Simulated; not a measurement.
## Electronic structure of C3H10OSi in real space

```yaml
atoms:
  - { symbol: Si, position_ang: [-0.0072, -0.0482, -0.0322] }
  - { symbol: O, position_ang: [0.0952, -0.2209, 1.6365] }
  - { symbol: H, position_ang: [-0.7385, -0.2878, 2.1096] }
  - { symbol: C, position_ang: [1.7668, 0.0462, -0.6124] }
  - { symbol: H, position_ang: [2.3176, -0.8659, -0.3345] }
  - { symbol: H, position_ang: [1.8250, 0.1597, -1.7064] }
  - { symbol: H, position_ang: [2.2826, 0.9037, -0.1528] }
  - { symbol: C, position_ang: [-0.9417, 1.5238, -0.4684] }
  - { symbol: H, position_ang: [-1.9824, 1.4936, -0.1063] }
  - { symbol: H, position_ang: [-0.4561, 2.4063, -0.0226] }
  - { symbol: H, position_ang: [-0.9779, 1.6732, -1.5598] }
  - { symbol: C, position_ang: [-0.8829, -1.5307, -0.7876] }
  - { symbol: H, position_ang: [-1.9246, -1.6114, -0.4363] }
  - { symbol: H, position_ang: [-0.9116, -1.4556, -1.8869] }
  - { symbol: H, position_ang: [-0.3660, -2.4676, -0.5262] }
```

The calculation used RKS PBE0/def2-SVP.

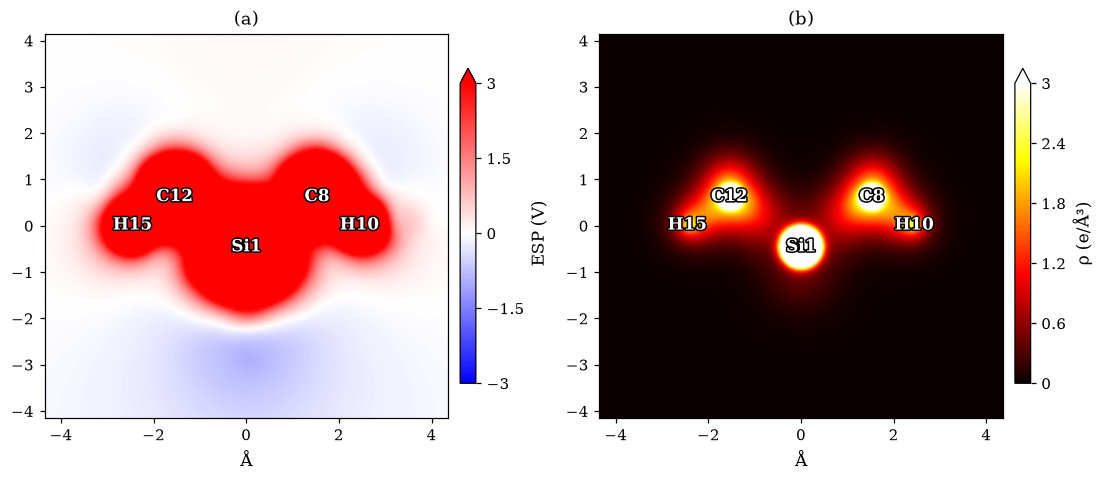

Figure 1. (a) molecular electrostatic potential; (b) total electron density on the plane of atoms Si1, C8 and H10.

Read the bonding off the picture.

Answer. Atoms in the plane: Si, C and H. C–Si (1.88 Å): ρ is about 0.96 e/Å³ halfway. C–H (1.10 Å): ρ is about 1.8 e/Å³ halfway. In this plane, outside the dense part of the molecule, the potential is most negative (−0.9 V) near C4, which lies off the plane.

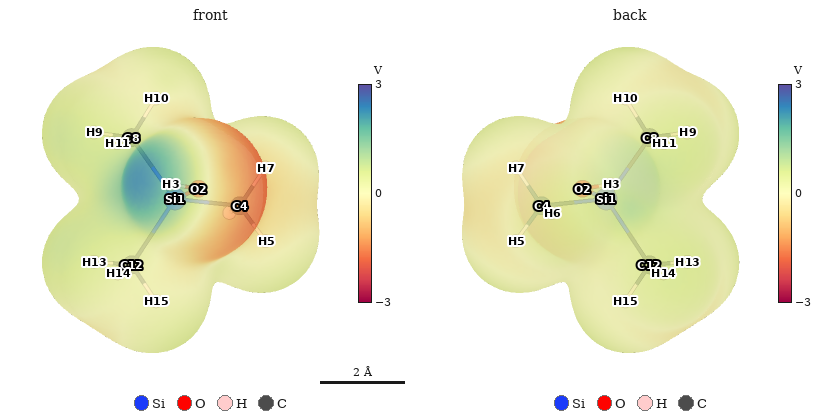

Figure 2. The electrostatic potential painted on the density surface at 0.002 e/bohr³, seen from the front and from behind; red is negative and blue positive.

Where is the surface potential most negative and most positive?

Answer. The most negative region (about −1.7 V) lies over O2, the most positive (about +2.2 V) over H3. O2 is a likely acceptor of a hydrogen bond.

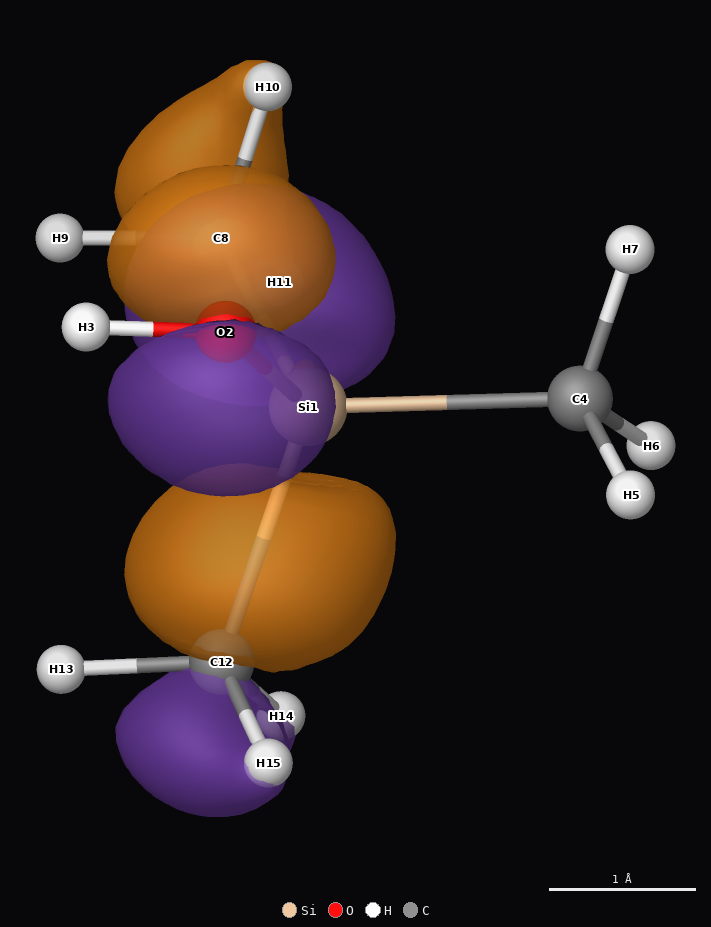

Figure 3. The HOMO at ±0.15 Å⁻³ᐟ² (orange and purple are the two phases), seen at a tilt.

Describe this orbital and give its energy.

Answer. Its weight (Hirshfeld) is mainly on O2 (about 35 %), C8 (about 20 %), C12 (about 20 %) and Si1 (about 15 %). Its energy is −7.84 eV.

Timing: the PBE0/def2-SVP relaxation behind this (15 atoms in its input) took 22 s on 4 threads of Arm Neoverse V1, with a peak memory of 0.31 GiB. Command: `dft run input.yaml --threads 4 --pin off --max-ram 5120MiB --backend cpu --events-out ev --progress --plain --runs-dir out`. The host was shared, and the program was a development build.
